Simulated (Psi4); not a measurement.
# Run report: SiH3O4 (charge +1), single-point calculation

The run: single-point calculation of SiH3O4, charge +1. Method and program: OMP2/6-31G*, RHF (Psi4 1.11).

The run did not end well. The geometry is that of the parent species in another charge or spin state. The geometry comes from this level: PBE0-D4/def2-TZVP.

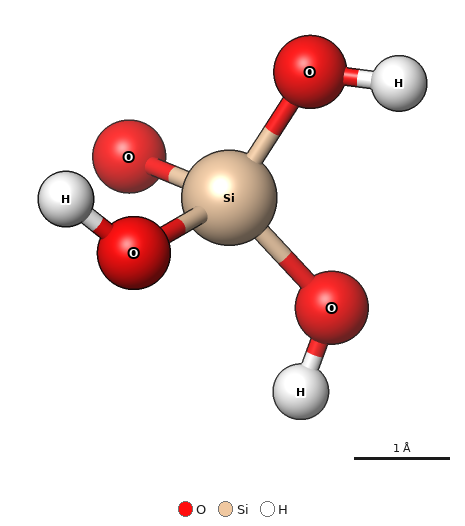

Fig. 1: The structure as given in the input (ball-and-stick view, seen at a tilt).

### What the run reported

```tsv
quantity	value
outcome	not converged
hardware	1 thread of Intel Xeon @ 2.90GHz (Ice Lake), 64 GiB of memory available, shared host
wall time	54 s
peak memory	0.29 GiB
```

The run did not converge: “Fatal Error: DF-OCC iterations did not converge” Its last values are not results.

### Input file (input.inp)
```
memory 2.2 GB

molecule {
  1 1
  O     -2.67887575     0.46827413     2.25444327
  Si    -0.37000838     0.11092692     0.17196508
  O      2.11101305    -0.12717857     1.98383449
  O     -0.47224256     2.53053225    -1.70585577
  O     -0.50323407    -2.38766896    -1.60570029
  H      2.40259779     1.19619664     3.18740105
  H     -0.17763426     2.21683772    -3.46537977
  H     -0.31180481    -4.00773117    -0.82070806
  units au
  symmetry c1
}

set {
  basis           6-31G*
  puream          true
  e_convergence   1e-09
  d_convergence   1e-08
  scf_type        pk
  num_frozen_docc 9
}

energy("omp2")
print_variables()
```

Launched with:
```bash
psi4 input.inp input.out -n 1
```

### Output
```
Psi4 1.11 release

   => Loading Basis Set <=

    Name: 6-31G*
    Role: ORBITAL
    Keyword: BASIS

         ---------------------------------------------------------
                                   SCF
                              RHF Reference
                        1 Threads,   2098 MiB Core
         ---------------------------------------------------------

  ==> Geometry <==

    Molecular point group: c1
    Full point group: C1

    Geometry (in Bohr), charge = 1, multiplicity = 1:

       Center              X                  Y                   Z               Mass
    ------------   -----------------  -----------------  -----------------  -----------------
         O           -2.330285227000     0.360410180102     2.059385435583    15.994914619570
         SI          -0.021417857000     0.003062970102    -0.023092754417    27.976926534650
         O            2.459603573000    -0.235042519898     1.788776655583    15.994914619570
         O           -0.123652037000     2.422668300102    -1.900913604417    15.994914619570
         O           -0.154643547000    -2.495532909898    -1.800758124417    15.994914619570
         H            2.751188313000     1.088332690102     2.992343215583     1.007825032230
         H            0.170956263000     2.108973770102    -3.660437604417     1.007825032230
         H            0.036785713000    -4.115595119898    -1.015765894417     1.007825032230

  Running in c1 symmetry.

  Rotational constants: A =      0.14695  B =      0.13831  C =      0.12494 [cm^-1]
  Rotational constants: A =   4405.42486  B =   4146.34926  C =   3745.55468 [MHz]
  Nuclear repulsion =  257.364163324537003

  Charge       = 1
  Multiplicity = 1
  Electrons    = 48
  Nalpha       = 24
  Nbeta        = 24

  ==> Algorithm <==

  SCF Algorithm Type is PK.
  DIIS enabled.
  MOM disabled.
  Fractional occupation disabled.
  Guess Type is SAD.
  Energy threshold   = 1.00e-09
  Density threshold  = 1.00e-08
  Integral threshold = 1.00e-12

  ==> Primary Basis <==

  Basis Set: 6-31G*
    Blend: 6-31G*
    Number of shells: 38
    Number of basis functions: 80
    Number of Cartesian functions: 85
    Spherical Harmonics?: true
    Max angular momentum: 2

  ==> Integral Setup <==

  Using in-core PK algorithm.
   Calculation information:
      Number of atoms:                   8
      Number of AO shells:              38
      Number of primitives:             99
      Number of atomic orbitals:        85
      Number of basis functions:        80

      Integral cutoff                 1.00e-12
      Number of threads:                 1

  Performing in-core PK
  Using 10500840 doubles for integral storage.
  We computed 254919 shell quartets total.
  Whereas there are 274911 unique shell quartets.

  ==> DiskJK: Disk-Based J/K Matrices <==

    J tasked:                  Yes
    K tasked:                  Yes
    wK tasked:                  No
    Memory [MiB]:             1573
    Schwarz Cutoff:          1E-12

  Minimum eigenvalue in the overlap matrix is 3.0761928898E-02.
  Reciprocal condition number of the overlap matrix is 7.6867926695E-03.
    Using symmetric orthogonalization.

  ==> Pre-Iterations <==

  SCF Guess: Superposition of Atomic Densities via on-the-fly atomic UHF (no occupation information).

   -------------------------
    Irrep   Nso     Nmo
   -------------------------
     A         80      80
   -------------------------
    Total      80      80
   -------------------------

  ==> Iterations <==

                        Total Energy        Delta E     RMS |[F,P]|

   @RHF iter SAD:  -588.76179030944002   -5.88762e+02   0.00000e+00
   @RHF iter   1:  -589.55177554760940   -7.89985e-01   7.58760e-03 DIIS/ADIIS
   @RHF iter   2:  -589.65112605591446   -9.93505e-02   5.06643e-03 DIIS/ADIIS
   @RHF iter   3:  -589.72043956656717   -6.93135e-02   1.59071e-03 DIIS/ADIIS
   @RHF iter   4:  -589.72814727744878   -7.70771e-03   4.88277e-04 DIIS/ADIIS
   @RHF iter   5:  -589.73029065500248   -2.14338e-03   3.31987e-04 DIIS/ADIIS
   @RHF iter   6:  -589.73114917554722   -8.58521e-04   1.44614e-04 DIIS/ADIIS
   @RHF iter   7:  -589.73146325464688   -3.14079e-04   5.74246e-05 DIIS
   @RHF iter   8:  -589.73151568209937   -5.24275e-05   2.50700e-05 DIIS
   @RHF iter   9:  -589.73152770163961   -1.20195e-05   1.53700e-05 DIIS
   @RHF iter  10:  -589.73153354710792   -5.84547e-06   1.10700e-05 DIIS
   @RHF iter  11:  -589.73153879578808   -5.24868e-06   8.80703e-06 DIIS
   @RHF iter  12:  -589.73154304496029   -4.24917e-06   7.42428e-06 DIIS
   @RHF iter  13:  -589.73154879068011   -5.74572e-06   5.73372e-06 DIIS
   @RHF iter  14:  -589.73155144143016   -2.65075e-06   5.27726e-06 DIIS
   @RHF iter  15:  -589.73155328884070   -1.84741e-06   5.00987e-06 DIIS
   @RHF iter  16:  -589.73156044307075   -7.15423e-06   3.91023e-06 DIIS
   @RHF iter  17:  -589.73156607236160   -5.62929e-06   2.27785e-06 DIIS
   @RHF iter  18:  -589.73156734639986   -1.27404e-06   7.55079e-07 DIIS
   @RHF iter  19:  -589.73156742273090   -7.63310e-08   3.41932e-07 DIIS
   @RHF iter  20:  -589.73156742549179   -2.76088e-09   1.37722e-07 DIIS
   @RHF iter  21:  -589.73156742607796   -5.86169e-10   7.77159e-08 DIIS
   @RHF iter  22:  -589.73156742616152   -8.35598e-11   3.02112e-08 DIIS
   @RHF iter  23:  -589.73156742617300   -1.14824e-11   1.40080e-08 DIIS
   @RHF iter  24:  -589.73156742617664   -3.63798e-12   2.95918e-09 DIIS
  Energy and wave function converged.

  ==> Post-Iterations <==

    Orbital Energies [Eh]
    ---------------------

    Doubly Occupied:

       1A    -69.120155     2A    -21.121370     3A    -20.854255
       4A    -20.797611     5A    -20.786502     6A     -6.467203
       7A     -4.577034     8A     -4.574336     9A     -4.573710
      10A     -1.721009    11A     -1.617856    12A     -1.578799
      13A     -1.556105    14A     -1.078807    15A     -1.000834
      16A     -0.993498    17A     -0.949200    18A     -0.927875
      19A     -0.832394    20A     -0.790749    21A     -0.773909
      22A     -0.766646    23A     -0.750191    24A     -0.725880

    Virtual:

      25A     -0.413378    26A     -0.045968    27A      0.010041
      28A      0.030436    29A      0.044690    30A      0.098965
      31A      0.118889    32A      0.149694    33A      0.208944
      34A      0.262737    35A      0.287893    36A      0.314359
      37A      0.516130    38A      0.577583    39A      0.759975
      40A      0.827876    41A      0.833754    42A      0.876229
      43A      0.884486    44A      0.916649    45A      0.960717
      46A      0.989793    47A      1.004363    48A      1.036739
      49A      1.052226    50A      1.055198    51A      1.114826
      52A      1.137771    53A      1.181261    54A      1.250312
      55A      1.268247    56A      1.314736    57A      1.378270
      58A      1.493259    59A      1.530761    60A      1.629761
      61A      1.657849    62A      1.672561    63A      1.708159
      64A      1.728852    65A      1.782538    66A      1.792134
      67A      1.818726    68A      1.829070    69A      1.991564
      70A      2.064346    71A      2.086304    72A      2.143905
      73A      2.193794    74A      2.479283    75A      2.534444
      76A      2.570442    77A      2.628983    78A      2.727423
      79A      2.817764    80A      2.850071

    Final Occupation by Irrep:
              A
    DOCC [    24 ]
    NA   [    24 ]
    NB   [    24 ]

  @RHF Final Energy:  -589.73156742617664

   => Energetics <=

    Nuclear Repulsion Energy =            257.3641633245370031
    One-Electron Energy =               -1316.3196081292576309
    Two-Electron Energy =                 469.2238773785439321
    Total Energy =                       -589.7315674261767526

Computation Completed

Properties will be evaluated at   0.000000,   0.000000,   0.000000 [a0]

Properties computed using the SCF density matrix

 Multipole Moments:

 ------------------------------------------------------------------------------------
     Multipole            Electronic (a.u.)      Nuclear  (a.u.)        Total (a.u.)
 ------------------------------------------------------------------------------------

 L = 1.  Multiply by 2.5417464519 to convert [e a0] to [Debye]
 Dipole X            :         -1.9433616            1.4672624           -0.4760992
 Dipole Y            :          0.4399779           -0.4553827           -0.0154048
 Dipole Z            :          1.9373545           -0.8352359            1.1021186
 Magnitude           :                                                    1.2006553

 ------------------------------------------------------------------------------------

	total time  =          2 seconds =       0.03 minutes
  Constructing Basis Sets for DFOCC...

   => Loading Basis Set <=

    Name: (6-31G* AUX)
    Role: JKFIT
    Keyword: DF_BASIS_SCF

   => Loading Basis Set <=

    Name: (6-31G* AUX)
    Role: RIFIT
    Keyword: DF_BASIS_CC

  Module DFOCC Options:
  ----------------------------------------------------------------------------
  ACTIVE                        => (empty)
  BASIS_RELATIVISTIC            => (empty)
  BENCH                         => (empty)
  CC_DIIS_MAX_VECS              => (empty)
  CC_DIIS_MIN_VECS              => (empty)
  CC_LAMBDA                     => (empty)
  CC_MAXITER                    => (empty)
  CC_TYPE                       => (empty)
  CHOLESKY                      => FALSE           !
  CHOLESKY_TOLERANCE            => (empty)
  CI_TYPE                       => (empty)
  COMPUT_S2                     => (empty)
  CUBEPROP_BASIS_FUNCTIONS      => (empty)
  CUBEPROP_FILEPATH             => (empty)
  CUBEPROP_ISOCONTOUR_THRESHOLD => (empty)
  CUBEPROP_ORBITALS             => (empty)
  CUBEPROP_TASKS                => (empty)
  CUBIC_BASIS_TOLERANCE         => (empty)
  CUBIC_BLOCK_MAX_POINTS        => (empty)
  CUBIC_GRID_OVERAGE            => (empty)
  CUBIC_GRID_SPACING            => (empty)
  CUTOFF                        => (empty)
  DDX                           => (empty)
  DEBUG                         => (empty)
  DERTYPE                       => (empty)
  DF_BASIS_CC                   => (empty)
  DIE_IF_NOT_CONVERGED          => (empty)
  DKH_ORDER                     => (empty)
  DOCC                          => (empty)
  DO_DIIS                       => (empty)
  DO_LEVEL_SHIFT                => (empty)
  DO_SCS                        => FALSE           !
  DO_SOS                        => FALSE           !
  E3_SCALE                      => (empty)
  EKT_IP                        => (empty)
  EXTERNAL_POTENTIAL_SYMMETRY   => (empty)
  E_CONVERGENCE                 => 1e-09           !
  FREEZE_CORE                   => (empty)
  FREEZE_CORE_POLICY            => (empty)
  FROZEN_DOCC                   => (empty)
  FROZEN_UOCC                   => (empty)
  HESS_TYPE                     => (empty)
  INTEGRAL_CUTOFF               => (empty)
  INTEGRAL_PACKAGE              => (empty)
  LEVEL_SHIFT                   => (empty)
  LINEQ_SOLVER                  => (empty)
  LITERAL_CFOUR                 => (empty)
  LS_THC_BASIS_TOLERANCE        => (empty)
  LS_THC_DF                     => (empty)
  LS_THC_PRUNING_SCHEME         => (empty)
  LS_THC_RADIAL_POINTS          => (empty)
  LS_THC_SPHERICAL_POINTS       => (empty)
  LS_THC_S_EPSILON              => (empty)
  LS_THC_WEIGHTS_TOLERANCE      => (empty)
  MAT_NUM_COLUMN_PRINT          => (empty)
  MAX_MOGRAD_CONVERGENCE        => (empty)
  MAX_RADIAL_MOMENT             => (empty)
  MBIS_D_CONVERGENCE            => (empty)
  MBIS_MAXITER                  => (empty)
  MBIS_PRUNING_SCHEME           => (empty)
  MBIS_RADIAL_POINTS            => (empty)
  MBIS_SPHERICAL_POINTS         => (empty)
  MOLDEN_WITH_VIRTUAL           => (empty)
  MOLDEN_WRITE                  => (empty)
  MO_DIIS_NUM_VECS              => (empty)
  MO_MAXITER                    => (empty)
  MO_STEP_MAX                   => (empty)
  MP2_AMP_TYPE                  => (empty)
  MP2_OS_SCALE                  => (empty)
  MP2_SOS_SCALE                 => (empty)
  MP2_SOS_SCALE2                => (empty)
  MP2_SS_SCALE                  => (empty)
  MP2_TYPE                      => (empty)
  MP_TYPE                       => (empty)
  NAT_ORBS                      => FALSE           !
  NUM_FROZEN_DOCC               => 9               !
  NUM_FROZEN_UOCC               => (empty)
  NUM_GPUS                      => (empty)
  OCC_ORBS_PRINT                => (empty)
  OEPROP                        => (empty)
  OO_SCALE                      => (empty)
  OPT_METHOD                    => (empty)
  ORBITAL_OPTIMIZER_PACKAGE     => (empty)
  ORB_OPT                       => TRUE            !
  ORB_RESP_SOLVER               => (empty)
  ORTH_TYPE                     => (empty)
  PARENT_SYMMETRY               => (empty)
  PCG_BETA_TYPE                 => (empty)
  PCG_CONVERGENCE               => (empty)
  PCG_MAXITER                   => (empty)
  PCM                           => (empty)
  PE                            => (empty)
  PPL_TYPE                      => (empty)
  PRINT                         => (empty)
  PRINT_NOONS                   => (empty)
  PROPERTIES                    => (empty)
  PROPERTIES_ORIGIN             => (empty)
  PUREAM                        => TRUE            !
  QCHF                          => (empty)
  QC_MODULE                     => (empty)
  RAS1                          => (empty)
  RAS2                          => (empty)
  RAS3                          => (empty)
  RAS4                          => (empty)
  READ_SCF_3INDEX               => (empty)
  REGULARIZATION                => (empty)
  REG_PARAM                     => (empty)
  RELATIVISTIC                  => (empty)
  REMP_A                        => (empty)
  RESTRICTED_DOCC               => (empty)
  RESTRICTED_UOCC               => (empty)
  RMS_MOGRAD_CONVERGENCE        => (empty)
  R_CONVERGENCE                 => (empty)
  SCF_TYPE                      => PK              !
  SCREENING                     => (empty)
  SCS_TYPE                      => (empty)
  SOCC                          => (empty)
  SOS_TYPE                      => (empty)
  TRIPLES_IABC_TYPE             => (empty)
  WFN                           => (empty)
  WFN_TYPE                      => DF-OMP2         !
  WRITER_FILE_LABEL             => (empty)
  ZORA_BASIS_TOLERANCE          => (empty)
  ZORA_NR_DEBUG                 => (empty)
  ZORA_PRUNING_SCHEME           => (empty)
  ZORA_RADIAL_POINTS            => (empty)
  ZORA_SPHERICAL_POINTS         => (empty)

	Warning: cc_lambda option is changed to TRUE
	For this residual convergence, default PCG convergence is:     1.00e-07
	For this energy convergence, default RMS orbital gradient is:     3.16e-07
	For this energy convergence, default MAX orbital gradient is:     2.00e-06

 ==============================================================================
 ==============================================================================
 ==============================================================================

                      DF-OMP2 (DF-OO-MP2)

 ==============================================================================
 ==============================================================================
 ==============================================================================

	MO Hessian type is changed to 'HF'
	MO spaces...

	 FC   OCC   VIR   FV
	----------------------
	  9   15    56    0
	Number of basis functions in the DF-HF basis: 461
	Number of basis functions in the DF-CC basis: 342

	Minimum required memory for amplitudes:     16.15 MB

	Computing DF-MP2 energy using SCF MOs (Canonical DF-MP2)...
	=======================================================================
	Nuclear Repulsion Energy (a.u.)    :   257.36416332453700
	DF-HF Energy (a.u.)                :  -589.73156742617664
	REF Energy (a.u.)                  :  -589.73156742617664
	DF-MP2 Correlation Energy (a.u.)   :    -0.75298867885169
	DF-MP2 Total Energy (a.u.)         :  -590.48455610502833
	=======================================================================

	Number of independent-pairs: 1479

 ==============================================================================
 ================ Performing DF-OMP2 iterations... ============================
 ==============================================================================
	            Minimizing DF-MP2-L Functional
	            ------------------------------
 Iter       E_total           DE           RMS MO Grad      MAX MO Grad      RMS T2
 ----    ---------------    ----------     -----------      -----------     ----------
	successfully fired up coupled DIIS...
   1     -590.5598814778     -7.52e-02       5.26e-03         5.09e-02        2.42e-04
   2     -590.5929878625     -3.31e-02       2.67e-03         2.66e-02        1.85e-04
   3     -590.6012707462     -8.28e-03       1.15e-03         1.12e-02        6.52e-05
   4     -590.5995315845      1.74e-03       2.32e-03         3.46e-02        1.13e-04
   5     -590.5935399406      5.99e-03       2.47e-03         3.91e-02        1.19e-04
   6     -590.6002087687     -6.67e-03       1.63e-03         2.48e-02        6.41e-05
   7     -590.5978357806      2.37e-03       1.93e-03         2.52e-02        7.93e-05
   8     -590.6036763192     -5.84e-03       1.05e-03         1.57e-02        5.08e-05
   9     -590.6059117425     -2.24e-03       6.99e-04         6.15e-03        4.45e-05
  10     -590.6054158771      4.96e-04       1.17e-03         1.48e-02        5.42e-05
[... 80 lines of further cycles ...]
  91     -590.6073170093      1.14e-13       1.80e-04         1.63e-03        8.83e-06
  92     -590.6073170093     -1.14e-13       1.80e-04         1.63e-03        8.83e-06
  93     -590.6073170093     -1.14e-13       1.80e-04         1.63e-03        8.83e-06
  94     -590.6073170093      3.41e-13       1.80e-04         1.63e-03        8.83e-06
  95     -590.6073170093     -1.14e-13       1.80e-04         1.63e-03        8.83e-06
  96     -590.6073170093      0.00e+00       1.80e-04         1.63e-03        8.83e-06
  97     -590.6073170093     -1.14e-13       1.80e-04         1.63e-03        8.83e-06
  98     -590.6073170093      0.00e+00       1.80e-04         1.63e-03        8.83e-06
  99     -590.6073170093      1.14e-13       1.80e-04         1.63e-03        8.83e-06
 100     -590.6073170093      1.14e-13       1.80e-04         1.63e-03        8.83e-06

 ======================== DF-OMP2 IS NOT CONVERGED IN 100 ITERATIONS ==========

RuntimeError:
Fatal Error: DF-OCC iterations did not converge

Printing out the relevant lines from the Psithon --> Python processed input file:
    core.set_global_option("PUREAM", "true")
    core.set_global_option("E_CONVERGENCE", 1e-09)
    core.set_global_option("D_CONVERGENCE", 1e-08)
    core.set_global_option("SCF_TYPE", "pk")
    core.set_global_option("NUM_FROZEN_DOCC", 9)
--> energy("omp2")
    print_variables()

!----------------------------------------------------------------------------------!
!                                                                                  !
! Fatal Error: DF-OCC iterations did not converge                                  !
!                                                                                  !
!----------------------------------------------------------------------------------!

    Psi4 run time: 0:00:52.81
```
